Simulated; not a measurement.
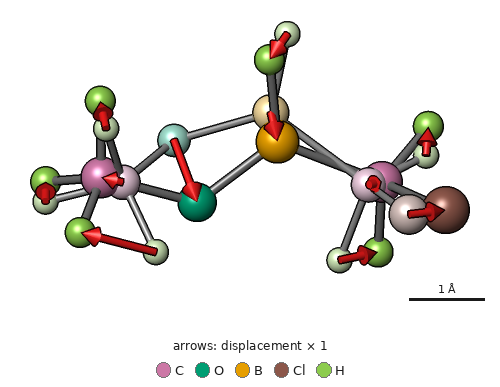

A relaxation of C₂H₆BClO (coarse preliminary run). The starting structure is drawn faded, the final one solid; red arrows show the displacements, at their true length. The two geometries are superimposed by the best rigid fit.

Style: ball-and-stick. Shown face on.

The start comes from a force field.

Level of theory: RKS PBE-D4/def2-SVP.

Input
```yaml
crystal:
  periodic: [false, false, false]
  atoms:
    - {symbol: C, position_ang: [-1.405400, 0.662500, -0.586400]}
    - {symbol: O, position_ang: [-0.711500, -0.412700, -1.019600]}
    - {symbol: B, position_ang: [0.643200, -0.254300, -0.552600]}
    - {symbol: C, position_ang: [1.188400, -0.861000, 0.854300]}
    - {symbol: Cl, position_ang: [1.690300, 0.422600, 1.907100]}
    - {symbol: H, position_ang: [-1.056800, 1.670300, -1.033300]}
    - {symbol: H, position_ang: [-1.477500, 0.775600, 0.517500]}
    - {symbol: H, position_ang: [-2.455700, 0.608400, -0.972100]}
    - {symbol: H, position_ang: [1.477100, 0.316700, -1.169700]}
    - {symbol: H, position_ang: [1.932800, -1.604400, 0.721400]}
    - {symbol: H, position_ang: [0.240300, -1.380700, 1.354100]}
basis:
  gaussian: {orbitals: def2-SVP}
hamiltonian: {xc: pbe, dispersion: d4}
relax: {f_tol: 0.03, max_steps: 200}
```

Run as
```bash
dft run in.yaml --threads 4 --pin off --events-out ev --progress --plain --max-ram 10444MiB
```

### What happened in the run?

H7 moves most after the best rigid fit: 1.14 Å. Largest moves by element: H 1.14 Å, O 1.07 Å, Cl 0.56 Å, B 0.46 Å, C 0.31 Å. Among the contacts that change: C4–Cl5 1.734 → 1.826 Å, O2–B3 1.442 → 1.353 Å, C4–H11 1.191 → 1.106 Å, C1–O2 1.351 → 1.421 Å. Bond angles that change, for instance: C1–O2–B3 106.9° → 122.8°, B3–C4–H11 105.0° → 114.6°, B3–C4–Cl5 110.2° → 101.9°. Among other motions, groups turn about O2–B3 by about 85°, C1–O2 by about 55°. After 11 geometry steps the energy has fallen by 30.5 kcal/mol. Largest force component: 4.7 eV/Å at the start, 0.024 eV/Å at the end.

Cost: the run behind this (11 atoms in its input) took 15 s (wall time) on 4 threads of Arm Neoverse V1. The host was shared, so the time is rough. The program was a development build.
